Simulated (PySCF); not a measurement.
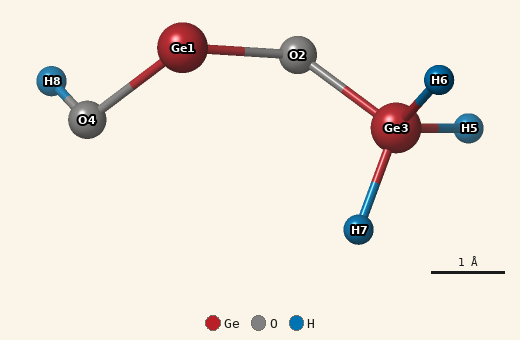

*The structure as given in the input (ball-and-stick view, seen at a tilt; atoms are numbered from 1 in the order of the input). Sticks mark near contacts.*

# Ge₂H₄O₂: EPR calculation

- system: Ge₂H₄O₂, multiplicity 3, SMILES [OH][Ge][O][GeH3]
- method: UKS B3LYP, IGLO-III on O, def2-TZVP-core on Ge, pcH-1 on H, non-relativistic, mean-field spin-orbit, GIAO (PySCF 2.14.0)

### Input file
```
{"job": {"kind": "epr"}, "charge": 0, "multiplicity": 3}
Ge     0.258216    -1.322225     1.049545
O     -0.786198    -0.345195    -0.033714
Ge    -0.588181     1.427315    -0.285276
O      1.574744    -2.267750     0.256859
H     -1.475387     1.736190    -1.501534
H     -1.085821     2.164890     0.970297
H      0.893914     1.739171    -0.556150
H      1.254812    -3.161024     0.072074
```

The first line tells a small driver script what to run in PySCF; the rest is the geometry in Å.

Hardware: 1 CPU thread, shared host.

Run as:
```bash
OMP_NUM_THREADS=1 python <driver script> task.json out
```

### What the program printed
```
UKS, coarse grid
  cycle   1  E = -4306.64888834  |g| = 2.04e+00
  cycle   2  E = -4305.08567148  |g| = 2.38e+00
  cycle   3  E = -4306.55958487  |g| = 1.11e+00
  cycle   4  E = -4306.99587005  |g| = 2.82e-01
  cycle   5  E = -4306.99766497  |g| = 2.11e-01
  cycle   6  E = -4307.01197594  |g| = 8.22e-02
  cycle   7  E = -4307.01400564  |g| = 8.69e-03
  cycle   8  E = -4307.01404378  |g| = 2.18e-03
  cycle   9  E = -4307.01404474  |g| = 1.18e-03
  cycle  10  E = -4307.01404480  |g| = 6.62e-04
UKS, final grid
  cycle   1  E = -4307.01399037  |g| = 3.66e-04
  cycle   2  E = -4307.01399035  |g| = 5.10e-04
  cycle   3  E = -4307.01399041  |g| = 1.76e-04
  cycle   4  E = -4307.01399042  |g| = 7.79e-05
  cycle   5  E = -4307.01399042  |g| = 1.41e-05
E = -4307.01399042 Eh   <S^2> = 2.0050 (exact 2.0000)
g shifts (ppm)      1          2          3
  rmc          -216       -216       -216
  gc             45         28         -8
  oz_so      -23250     -11130       1731
  total      -23421     -11318       1507
hyperfine (MHz)  atom isotope    a_iso     a_fc   dipolar eigenvalues
    0  73Ge    -264.69    -268.85    -35.47      6.52     28.95
    1   17O     -29.32     -29.17    -35.16     11.58     23.57
    2  73Ge      -9.62      -9.64     -0.64      0.24      0.41
    3   17O     -25.37     -25.14    -36.43     14.12     22.31
    4    1H      13.85      13.87     -1.21     -0.89      2.10
    5    1H      -1.17      -1.17     -1.66     -1.09      2.75
    6    1H      -1.62      -1.63     -1.96     -1.00      2.95
    7    1H      11.51      11.49    -12.34     -2.99     15.33
zero-field splitting (cm-1)  D = -3.9572  E = -1.0797  (spin-spin -0.1536, spin-orbit -4.0602)
```

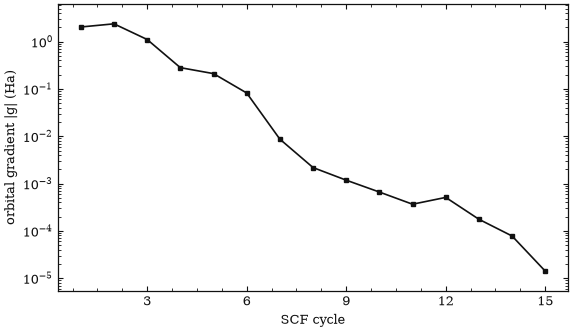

*Convergence of the self-consistent field: orbital gradient |g| against the SCF cycle.*

All cycles printed in the log are drawn one after another.

### Key numbers

| quantity | value |
| --- | --- |
| outcome | converged |
| total energy | −4307.013990 hartree |
| ⟨S²⟩ | 2.005 |
| isotropic g | 1.9912 |
| wall time | 8.7 min |
| peak memory | 0.96 GiB |

Hardware: one thread of Arm Neoverse N1. The machine was shared with other jobs.
